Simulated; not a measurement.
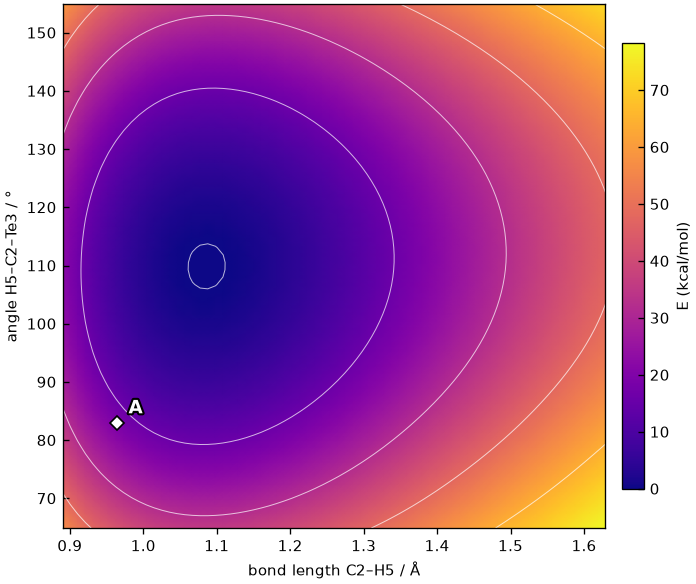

CH3ClTe, SMILES ClC[TeH]. The first coordinate is: bond length C2–H5; the second: angle H5–C2–Te3. Nothing is relaxed (all other coordinates rigid). The grid has 11 × 11 points. Points are written as (first, second). All energies are given in kcal/mol relative to the lowest grid point. The reference is spin-restricted, which grows unreliable where a bond is stretched far. Computed with RKS PBE0-D4/def2-TZVP.

The picture shows a smooth colour map with a few white contour lines, the point A. Between grid points the surface is interpolated.

Question: Is A at rest? If not, where is it pushed?

Answer: A, at (0.964 Å, 83°), is not a stationary point. The computed force is 135 kcal/mol for each Å towards larger values of bond length C2–H5 and 0.93 kcal/mol for each degree towards larger values of angle H5–C2–Te3.

The run behind this (6 atoms in its input) took 11 min (wall time) on one thread of Arm Neoverse V1. The host was shared, so the time is rough. The program was a development build.
